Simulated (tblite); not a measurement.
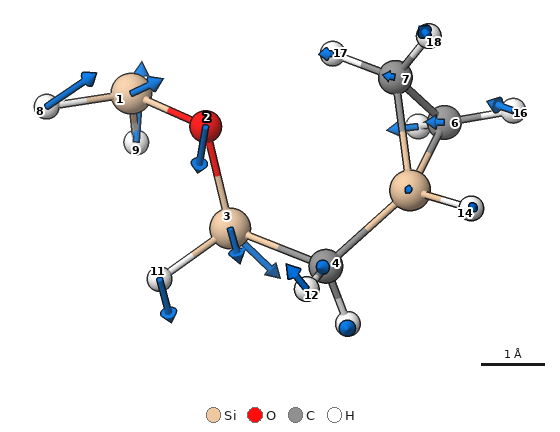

A relaxation of C₃H₁₁OSi₃ (multiplicity 2). The starting structure is drawn; blue arrows show the displacements, at their true length. The two geometries are superimposed by the best rigid fit.

The picture is a ball-and-stick view, seen at a tilt.

All numbers below come from GFN2-xTB geometry optimisation, gas phase in tblite. 

**What did the optimiser do to the structure, and how much energy did it gain?**

The largest move after the best rigid fit is that of an H atom, 1.32 Å. Largest moves by element: H 1.32 Å, O 1.10 Å, Si 0.69 Å, C 0.34 Å. Some distances before and after: Si–Si 2.773 → 3.233 Å, O–Si 1.721 → 1.612 Å, O–Si 1.702 → 1.625 Å, C–Si 1.826 → 1.892 Å. Among the angles between lasting bonds that change: Si–O–Si 108.2° → 173.8°, H–Si–H 106.8° → 116.6°, Si–C–H 113.1° → 121.3°. Among other motions, torsion angles change about C–Si by about 35°. Over 131 geometry steps the energy falls by 23.8 kcal/mol.

The GFN2-xTB geometry optimisation behind this (18 atoms in its input) took 1.3 s (wall time) on one thread of Arm Neoverse V1, with a peak memory of 0.18 GiB. The host was shared with other jobs.
